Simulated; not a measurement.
# Relaxation around Cd on the B site in BAs

Cd on the B site in BAs, a crystal with space group F4̄3m: neutral, in a supercell of 54 atoms whose total spin moment was set to 1 μB. The atoms were relaxed with r²SCAN.

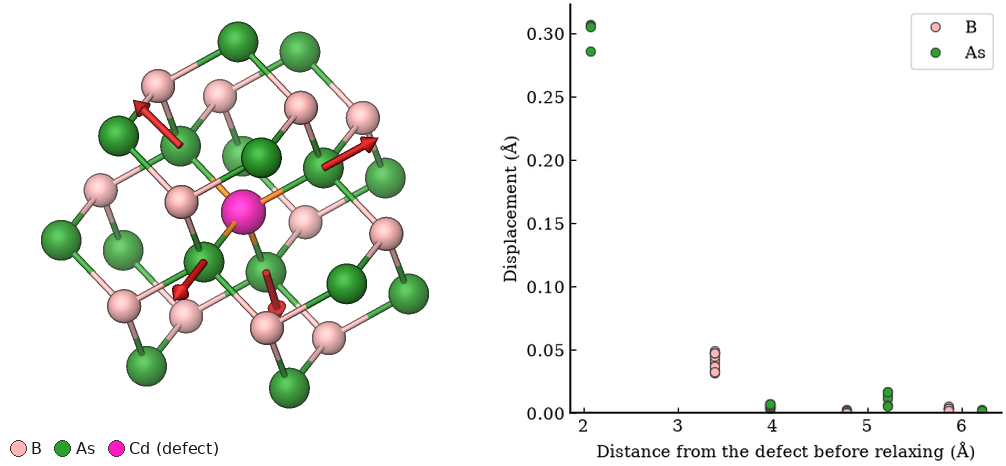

Left: the surroundings of the defect before relaxing, with arrows 5 times as long as the displacements. Right: how far each other atom moves.

The nearest neighbours of the Cd atom are four As. Their distance from it grows from 2.07 to 2.37 Å on average. The largest displacement of another atom is 0.31 Å; beyond 5.1 Å, half the shortest distance between a defect and its periodic image, no atom moves by more than 0.02 Å.

Cost of the run (relaxation of atoms, r2SCAN, spin-polarised, CdB26As27, 54 atoms, k-mesh 2×2×2, cutoff 500 eV): 31 min of wall time on 4 threads of Arm Neoverse V1, shared host.
